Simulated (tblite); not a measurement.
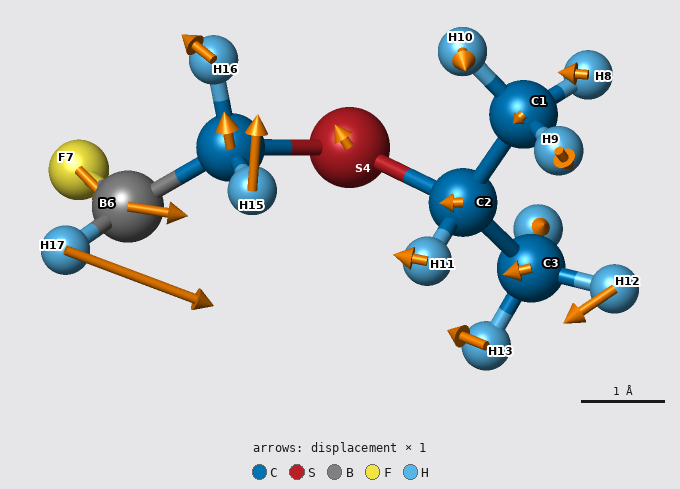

A relaxation of C$_{4}$H$_{10}$BFS. The starting structure is drawn; orange arrows show the displacements, at their true length. The two geometries are superimposed by the best rigid fit.

The picture is a ball-and-stick view, seen from a free direction.

Level of theory: GFN2-xTB geometry optimisation, gas phase (tblite 0.8.0). 

### Which element moves most?

Hydrogen: up to 1.98 Å, against 0.75 Å for boron.

### What did the optimiser do to the structure, and how much energy did it gain?

After 182 geometry steps the energy has fallen by 97.5 kJ/mol. The largest move after the best rigid fit is that of an H atom, 1.98 Å. Largest moves by element: H 1.98 Å, B 0.75 Å, F 0.68 Å, C 0.49 Å, S 0.34 Å. Among the contacts that change: B–S 2.827 → 2.148 Å, B–F 1.455 → 1.340 Å, C–H 1.128 → 1.082 Å, C–C 1.488 → 1.519 Å. Among the angles between lasting bonds that change: S–C–B 113.0° → 77.7°, B–C–H 108.5° → 123.5°, C–B–H 117.2° → 124.2°. Groups turn about C–S by about 35°, C–C by about 25°, C–C by about 20°.

The GFN2-xTB geometry optimisation behind this (17 atoms in its input) took 1.9 s of wall time on one thread of Arm Neoverse N1, with a peak memory of 0.18 GiB. The host was shared with other jobs.
